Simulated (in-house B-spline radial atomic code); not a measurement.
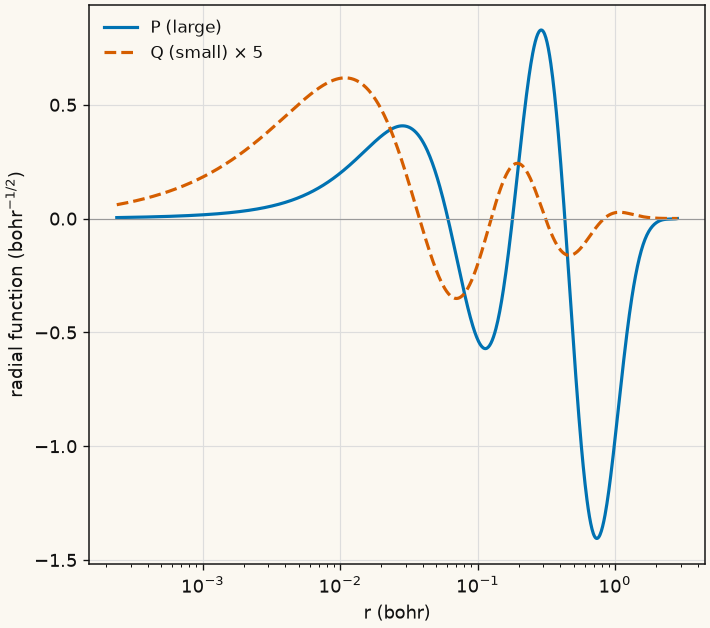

System: the polonium ion Po²²⁺, configuration [Kr] 4d10 4f13 5s2 5p1 (4f5/2: 6, 4f7/2: 7, 5p1/2: 0.3333, 5p3/2: 0.6667). Level of theory: Dirac-Hartree-Fock, average of configuration, Fermi nucleus, basis-set limit. Computed with an in-house B-spline radial code.

The plot shows the large and small radial components of the 5p1/2 spinor.

Read the plot.

Answer. The spinor has κ = 1: the large component has l = 1 and 3 radial nodes (r = 0.0609, 0.180 and 0.431 bohr), the small one has l = 0. The small component carries 0.094 % of the norm; ⟨r⟩ = 0.761 bohr and the eigenvalue is −611.3 eV.

The run behind this took 0.81 s of wall time on one thread (processor not recorded).
